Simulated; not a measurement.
**Geometry relaxation of Ge2F**

Ge2F (slab, 3 atoms in the cell), set up with DFT PBE+D3(BJ), scalar-relativistic, plane waves, PAW, PAW set soft_1.

The input holds or restrains some coordinates. Forces given for the steps count only the free coordinates.

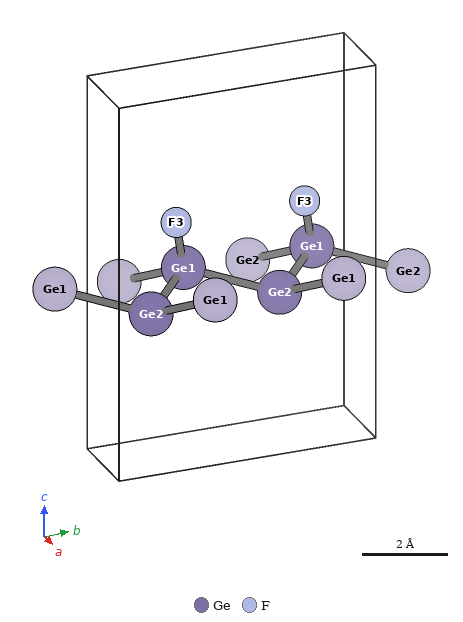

The starting structure (ball-and-stick view of the 1 × 2 repeat of the cell, with the vacuum cut short, seen slightly off an axis; neighbours outside the cell are drawn fainter; atoms are numbered from 1 in the order of the input). An atom can appear more than once, as a periodic image.

### Outcome

- outcome: refused by the program
- hardware: 1 thread of Arm Neoverse V1, 24 GiB of memory available, shared host

The program refused the input: “invalid value for `relax.constraints`: `sites: []` names no atom of the resolved cell”

### The input
```yaml
crystal:
  lattice:
    - [4.0226895311, 0.0, 0.0]
    - [-2.0113447656, 3.4837513255, 0.0]
    - [0.0, 0.0, 16.1842610258]
  atoms:
    - { symbol: Ge, position: [0.3333333333, 0.6666666667, 0.2894331115] }
    - { symbol: Ge, position: [0.6666666667, 0.3333333333, 0.2471537004] }
    - { symbol: F, position: [0.5555555556, 1.5555555556, 0.3709938326], spin: 1.0 }
basis:
  ecutwfc: 420
kpoints:
  mp_grid: { grid: [9, 9, 1] }
hamiltonian:
  xc: pbe
  pseudopotentials: { kind: paw, paw: { folder: soft_1 } }
  dispersion: d3bj
scf:
  occupations: { method: gaussian, width: 0.1 }
output:
  forces: true
  eigenvalues: true
  populations: true
magnetization:
  spin_polarized: true
relax:
  adjacent_minimum: "off"
  f_tol: 0.025
  max_steps: 30
  constraints: [{ sites: [] }, { sites: [2], fix: xy }]
efield:
  axis: 3
  dipole_correction: true
  ramp_width: 0.04
```

Command:
```bash
dft run input.yaml --threads 1 --pin off --max-ram 3072MiB --backend cpu --events-out ev --progress --plain --runs-dir out
```

### What the program printed
```
Error: invalid value for `relax.constraints`: `sites: []` names no atom of the resolved cell
```

Time and hardware: the PBE+D3(BJ) relaxation behind this (3 atoms in its input) lasted 0.06 s of wall time on one thread of Arm Neoverse V1. The machine was shared with other jobs. The program was a development build.
